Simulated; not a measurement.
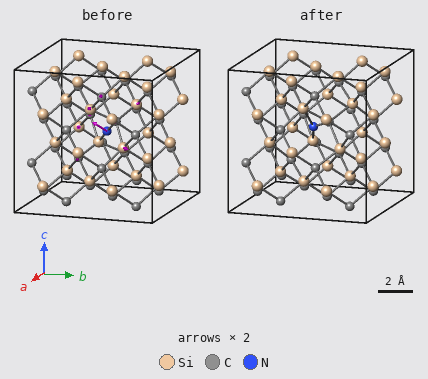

The structure of a defect cell of composition Si₃₂C₃₂N (cell charge +1) before (left) and after (right) a relaxation, at one scale. The purple arrows give the displacements, 2 times their true length.

The picture is a ball-and-stick view of the cell of the calculation (origin shifted), seen slightly off an axis.

These are results of DFT, PBEsol, PAW, plane waves, not measurements. Set-up: plane-wave cutoff 420 eV; k-point mesh 1 × 1 × 1; mesh shifted by (0.25, 0.25, 0.25); no spin polarisation; atoms relaxed in a fixed cell; force threshold 0.03 eV/Å; at most 80 steps.

**Summarise the run.**

The largest move is that of the N atom, 0.57 Å along [1 −1 1]. By element the largest moves are N 0.57 Å, Si 0.20 Å, C 0.16 Å. The cell doesn't change. Some distances before and after: N–Si 2.347 → 2.702 Å, N–Si 2.349 → 2.001 Å, N–Si 2.400 → 2.702 Å, C–Si 1.747 → 1.928 Å. Among the angles between lasting bonds that change: Si–N–C 177.7° → 135.1°, C–Si–N 93.7° → 116.9°, Si–C–N 92.4° → 111.2°. The energy falls by 4.697 eV per cell of the calculation in 10 geometry steps. The largest force component goes from 7.1 to 0.0067 eV/Å.

Limits of the set-up: the cell is charged, on a uniform background, and energies carry no finite-size correction.

Timing: the PBEsol relaxation behind this (65 atoms in its input) needed 46 s of wall time on 7 threads of Arm Neoverse V2. The host was shared with other jobs. The program was a development build.
